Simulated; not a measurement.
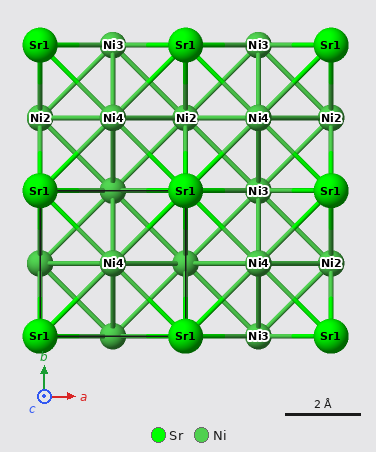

Starting structure of a crystal of SrNi3 (built on the Cu3Au (L1_2)_221 type) (coarse preliminary run). Style: ball-and-stick. Shown: the cell of the calculation, repeated 2 × 2 × 1 with one cell outlined, along the c axis.

Case: Cu3Au (L1_2) type (Pm-3m, No. 221).

Computed with DFT PBE, scalar-relativistic, plane waves, PAW.

Input
```yaml
crystal:
  lattice:
    - [3.9228574739, 0.0, 0.0]
    - [0.0, 3.9228574739, 0.0]
    - [0.0, 0.0, 3.9228574739]
  atoms:
    - { symbol: Sr, position: [0.0, 0.0, 0.0] }
    - { symbol: Ni, position: [0.0, 0.5, 0.5], spin: 0.42 }
    - { symbol: Ni, position: [0.5, 0.0, 0.5], spin: 0.42 }
    - { symbol: Ni, position: [0.5, 0.5, 0.0], spin: 0.42 }
basis:
  ecutwfc: 420
kpoints:
  mp_grid: { grid: [4, 4, 4] }
hamiltonian:
  xc: pbe
scf:
  occupations: { method: gaussian, width: 0.1 }
  lower_state_search: "off"
output:
  forces: true
  stress: true
  eigenvalues: true
  populations: true
magnetization:
  spin_polarized: true
relax:
  adjacent_minimum: "off"
  f_tol: 0.04
  max_steps: 70
  cell: { stress_tol: 0.4 }
```

Launched with:
```bash
dft run input.yaml --threads 1 --pin off --max-ram 2560MiB --backend cpu --events-out ev --progress --plain --runs-dir out
```

Q: Predict the outcome.

A: After 1 accepted move (2 points after the start) the energy has fallen by 11.3 meV per atom. All forces vanish by symmetry, so only the cell relaxes. The pressure goes from 4.61 to 0.34 GPa. The SCF was repeated once at an unchanged geometry on a basis and grid sized afresh for the cell, which shifted the energy by 0.1 meV per atom at most. No atom moves by more than 0.005 Å relative to the cell. Cell: a = b = c 3.923 → 3.987 Å (+1.6 %). Volume +5.0 %. Near-neighbour distances that change, for instance: Ni2–Ni3 2.774 → 2.819 Å, Sr1–Ni2 2.774 → 2.819 Å. The space group stays Pm-3m (No. 221).

Final geometry:

```xyz
4
Lattice="3.9873 0.0000 0.0000 0.0000 3.9873 0.0000 0.0000 0.0000 3.9873" Properties=species:S:1:pos:R:3 pbc="T T T"
Sr    0.0000    0.0000    0.0000
Ni    0.0000    1.9936    1.9936
Ni    1.9936    0.0000    1.9936
Ni    1.9936    1.9936    0.0000
```

The end point in the same view:

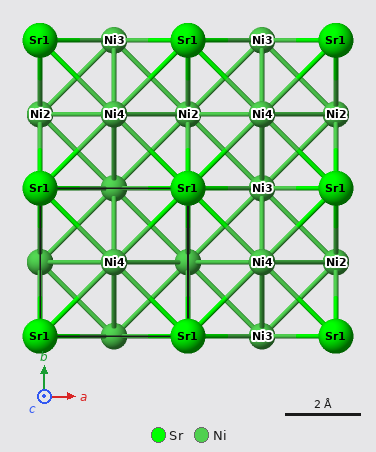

Limits of the set-up: the k-point mesh is coarse for a cell with partly filled bands.

Timing: the PBE cell relaxation behind this (4 atoms in its input) needed 10 s (wall time) on one thread of Intel Xeon 6975P-C (Granite Rapids), with a peak memory of 0.4 GiB. The host was shared, so the time is rough. The program was a development build.
